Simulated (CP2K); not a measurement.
# Core excitations of succinimide at the C K edge

The C K edge of one free molecule of succinimide (C₄H₅NO₂), computed by linear-response time-dependent DFT in CP2K (PBE with 45 % exact exchange, aug-cc-pVDZ basis) at a relaxed geometry; the core level is corrected by the GW2X method. Each line is drawn as a Gaussian of 0.5 eV full width. Dashed lines mark the ionisation thresholds.

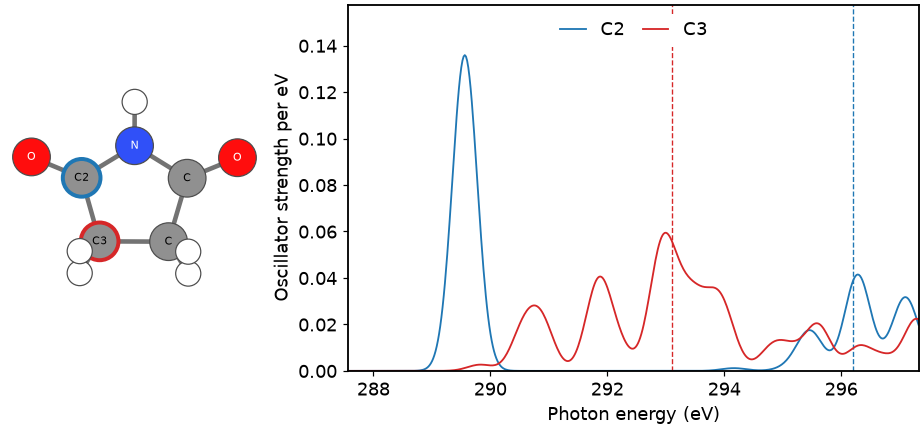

The first maxima lie at 289.6 eV for C2 (bonded to C, N and O) and 289.8 eV, a weak one, for C3 (bonded to two C and two H). The level of C2 is the deepest: its ionisation energy, 296.2 eV, exceeds that of C3 by 3.1 eV. C2 and C3 stand for several atoms each with the same bonds; the curves are for one atom. Against measured spectra such C 1s lines come out up to 2.5 eV too high, by how much varies from molecule to molecule. Vibrations aren't included. Above the threshold the continuum is cut into single lines by the finite basis, so their positions mean little.

Measured cost: 21 s on 4 threads of Arm Neoverse V1, shared host (CP2K, core-level spectrum, PBEh(45%), all-electron, C4H5NO2, 12 atoms, basis aug-cc-pVDZ).
